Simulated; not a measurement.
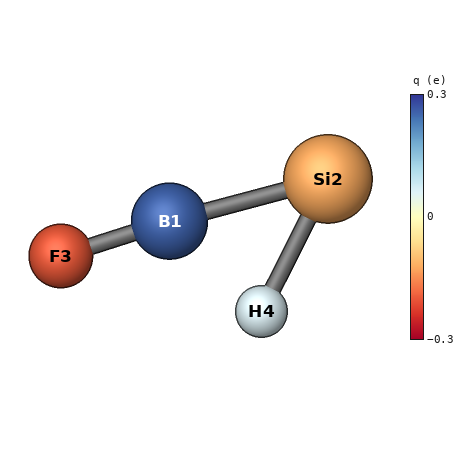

Atoms are coloured by their Mulliken charges. State: neutral, doublet. Computed geometry: PBE0-D4/def2-TZVP optimisation. No frequency run is at hand to confirm it as a minimum. Level of theory: UKS PBE0-D4/def2-TZVP.

Give the Mulliken charges atom by atom.

| atom | value (e) |
| --- | --- |
| B1 | 0.26 |
| Si2 | −0.12 |
| F3 | −0.20 |
| H4 | 0.06 |

Mulliken values depend strongly on the basis set and can even reverse the polarity of a bond.

The PBE0-D4/def2-TZVP run behind this (4 atoms in its input) needed 12 s on 2 threads of Arm Neoverse V2. The host was shared with other jobs. The program was a development build.
